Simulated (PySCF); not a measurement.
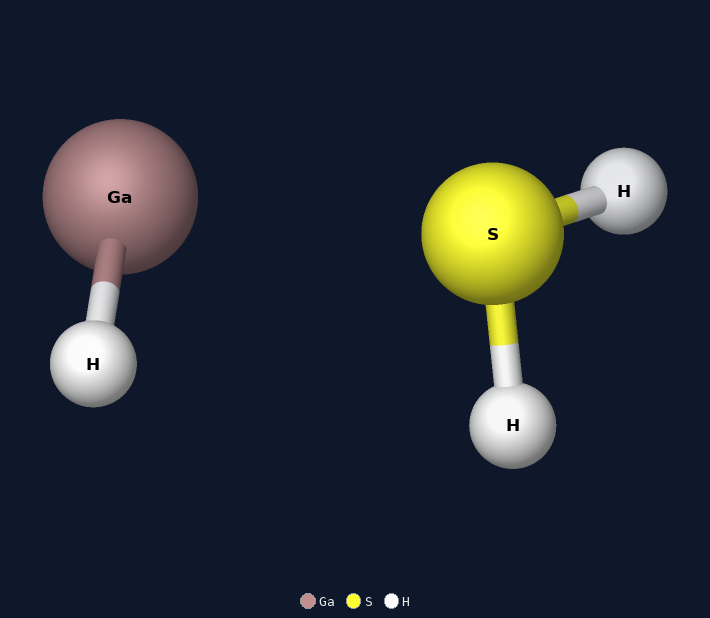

The geometry was computed by an optimisation with PBE0-D4/def2-TZVP. No frequency run is at hand to confirm it as a minimum.

**Count the atoms of each element.**

GaH₃S, 5 atoms: 1 gallium, 3 hydrogen and 1 sulfur. Judged by distances it falls into 2 fragments: GaH, H2S.

**Count the bonded pairs by element.**

2 S–H, 1 Ga–H. Sticks follow a distance rule.

The PBE0-D4/def2-TZVP run behind this (5 atoms in its input) took 2.3 min on 4 threads of Arm Neoverse V2. The host was shared, so the time is rough.
